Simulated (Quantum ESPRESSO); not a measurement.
# Bands of GeH along high-symmetry lines

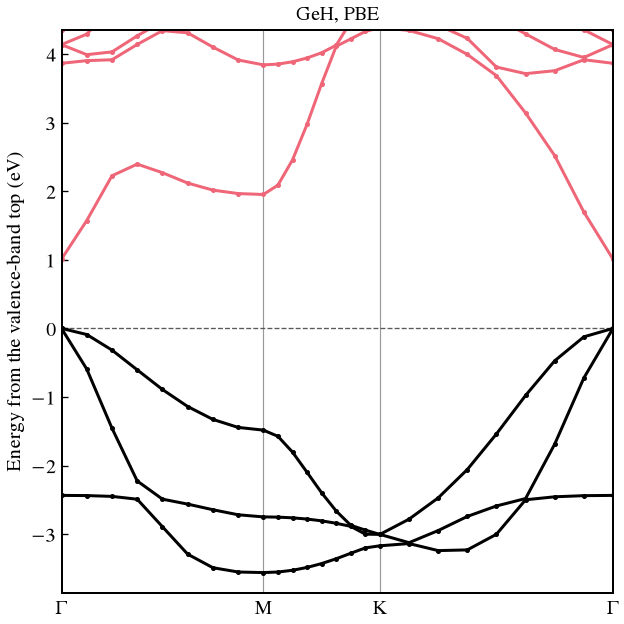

A single layer of GeH with a hexagonal cell, 3.8 Å from its lowest to its highest nuclei; a = 4.071 Å in the plane. The bands below were calculated in Quantum ESPRESSO with the PBE functional (a plane-wave cutoff of 1578 eV). Dots are the computed points. Zero is the top of the valence band.

Both band edges lie at Γ on this path. The smallest gap on the path, 1.01 eV, is a vertical one to within 0.01 eV. The top valence bands (3 of them) reach down to −3.6 eV. PBE as a rule gives too small a gap, so the measured one is probably larger. Spin–orbit coupling isn't included.

```
point  highest filled (eV)  lowest empty (eV)  difference (eV)
    Γ                 0.00               1.01             1.01
    M                −1.48               1.95             3.43
    K                −3.00               4.39             7.39
```

Some of these levels lie outside the frame of the plot.

Wall times in the study that this comes from, which may hold more runs than are used here (Quantum ESPRESSO's pw.x, PBE, GeH, 4 atoms, cutoff 116 Ry), all on 8 MPI ranks of Arm Neoverse V1, shared host:

| run | k-mesh | wall time |
| --- | --- | --- |
| SCF | 9×9×1 | 54 s |
| bands at fixed density | – | 21 s |

Each time is that of one step. Some steps read the files of earlier runs, which need not all be listed here.

[This study's Quantum ESPRESSO runs used version 7.5.]
